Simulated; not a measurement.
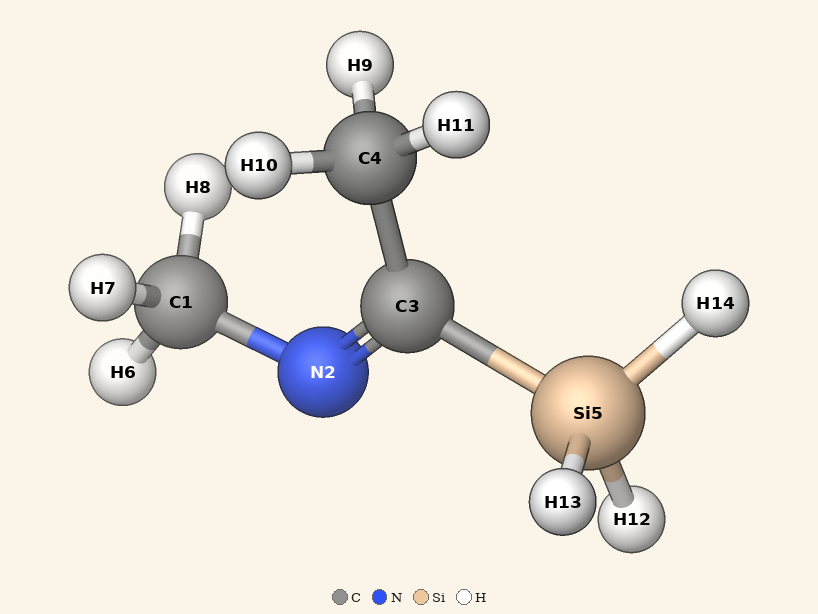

Numbered structure. The geometry was computed by an optimisation with PBE-D4/def2-SVP. No frequency run is at hand to confirm it as a minimum.

What are the angles N2–C1–H6, N2–C1–H7, N2–C1–H8, C1–N2–C3, N2–C3–C4, N2–C3–Si5, C4–C3–Si5, C3–C4–H9, C3–C4–H10, C3–C4–H11, C3–Si5–H12, C3–Si5–H13, C3–Si5–H14?

| angle | degrees |
| --- | --- |
| N2–C1–H6 | 110.2 |
| N2–C1–H7 | 112.5 |
| N2–C1–H8 | 111.9 |
| C1–N2–C3 | 119.1 |
| N2–C3–C4 | 124.9 |
| N2–C3–Si5 | 114.7 |
| C4–C3–Si5 | 120.3 |
| C3–C4–H9 | 110.7 |
| C3–C4–H10 | 110.7 |
| C3–C4–H11 | 112.6 |
| C3–Si5–H12 | 110.6 |
| C3–Si5–H13 | 109.2 |
| C3–Si5–H14 | 110.3 |

Time and hardware: the run behind this (14 atoms in its input) took 9.5 s of wall time on 4 threads of Arm Neoverse V1. The host was shared, and the program was a development build.
